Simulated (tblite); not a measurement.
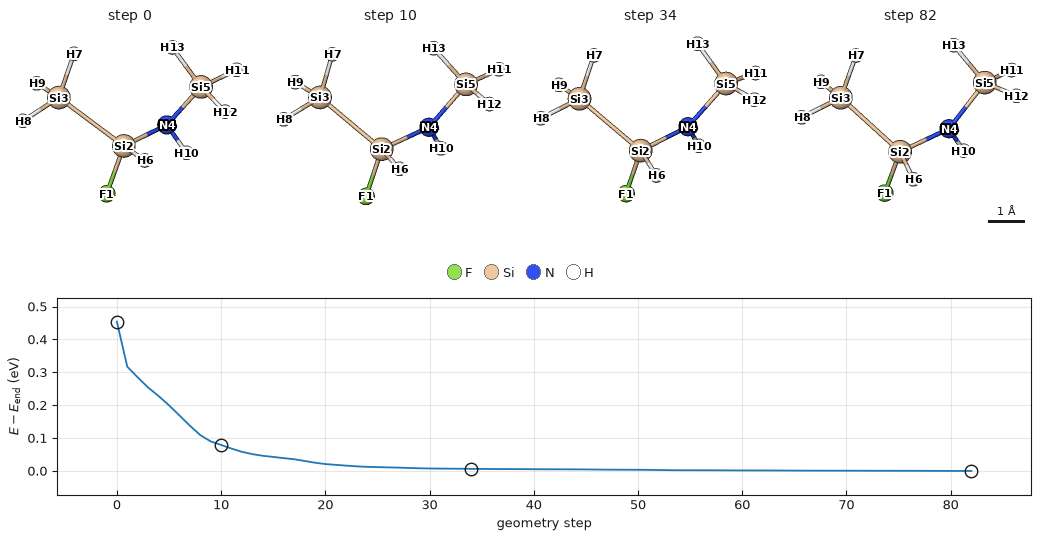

Frames of a relaxation of Si$_{3}$NH$_{8}$F, marked on the history of the run. Style: ball-and-stick. Shown at a tilt.

Level of theory: GFN2-xTB geometry optimisation, gas phase (tblite). 

Q: What happens along the run?

A: After 82 geometry steps the energy has fallen by 0.454 eV. H6 moves most after the best rigid fit: 0.63 Å. By element the largest moves are H 0.63 Å, N 0.38 Å, Si 0.24 Å, F 0.18 Å. Among the contacts that change: Si2–Si5 2.781 → 3.135 Å, N4–Si5 1.674 → 1.731 Å, Si2–Si3 2.337 → 2.295 Å, Si3–H7 1.502 → 1.467 Å. Bond angles that change, for instance: Si2–N4–Si5 111.2° → 129.9°, Si3–Si2–H6 111.1° → 118.9°, Si2–N4–H10 107.9° → 113.5°. The run took 0.55 s on 1 thread of Arm Neoverse V1 (shared host). From step 0 to 10: H atoms move most (0.29 Å), energy −0.375 eV. From step 10 to 34: H6 moves most (0.21 Å), energy −0.073 eV. From step 34 to 82: H10 moves most (0.25 Å), energy −0.006 eV.

| step | E − E(0), eV |
| --- | --- |
| 0 | 0.0000 |
| 1 | -0.1371 |
| 2 | -0.1694 |
| 3 | -0.2003 |
| 4 | -0.2261 |
| 5 | -0.2544 |
| 6 | -0.2851 |
| 7 | -0.3163 |
| 8 | -0.3450 |
| 9 | -0.3643 |
| 10 | -0.3750 |
| 14 | -0.4080 |
| 18 | -0.4237 |
| 21 | -0.4356 |
| 25 | -0.4425 |
| 29 | -0.4460 |
| 33 | -0.4474 |
| 37 | -0.4484 |
| 40 | -0.4488 |
| 44 | -0.4493 |
| 48 | -0.4503 |
| 52 | -0.4513 |
| 55 | -0.4520 |
| 59 | -0.4524 |
| 63 | -0.4527 |
| 67 | -0.4533 |
| 71 | -0.4535 |
| 74 | -0.4536 |
| 78 | -0.4539 |
| 82 | -0.4541 |
